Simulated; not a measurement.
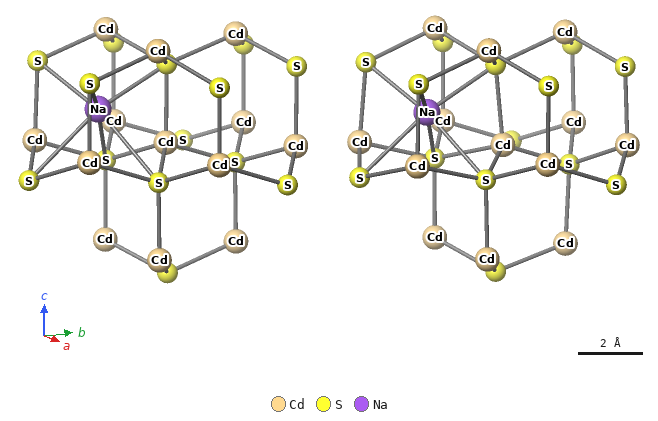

Two geometries of a defect cell of composition Cd$_{48}$S$_{48}$Na (cell charge +1), drawn at one scale. One is the start of a relaxation, the other its converged end. The picture is a ball-and-stick view of the atoms within 5.0 Å of the atom that moves most (axes of the cell of the calculation (origin shifted)), seen slightly off an axis.

Method: DFT, PBEsol, PAW, plane waves. Set-up: plane-wave cutoff 420 eV; k-point mesh 1 × 1 × 1; mesh shifted by (0.25, 0.25, 0.25); no spin polarisation; atoms relaxed in a fixed cell; force threshold 0.03 eV/Å; at most 80 steps.

Question: Which geometry has the lower energy?

Answer: The right one is the relaxed one. The energy falls by 0.943 eV per cell of the calculation in 5 geometry steps. The largest force component goes from 1.3 to 0.024 eV/Å. The atom that moves furthest is a Cd atom (0.30 Å along [0 3 −1]). Largest moves by element: Cd 0.30 Å, S 0.20 Å, Na 0.11 Å. The cell doesn't change. Among the contacts that change: Cd–Na 2.667 → 2.908 Å, Na–S 3.190 → 3.015 Å, Na–S 3.173 → 3.002 Å, Na–S 3.151 → 3.000 Å. Among the angles between lasting bonds that change: Cd–S–Cd 109.3° → 124.2°, Cd–S–Cd 110.6° → 124.1°, S–Cd–S 110.0° → 101.7°.

Limits of the set-up: the cell is charged, on a uniform background, and energies carry no finite-size correction.

Time and hardware: the run behind this (97 atoms in its input, 3 SCF iterations) took 7.7 s of wall time on one NVIDIA GB200 GPU, with 8 threads of Arm Neoverse V2. Launch command: `dft run in.yaml --threads 8 --pin off --max-ram 118750MiB --runs-dir r --events-out ev --progress --plain --backend cuda --devices 0, --max-vram 170GiB`. The host was shared with other jobs. The program was a development build.
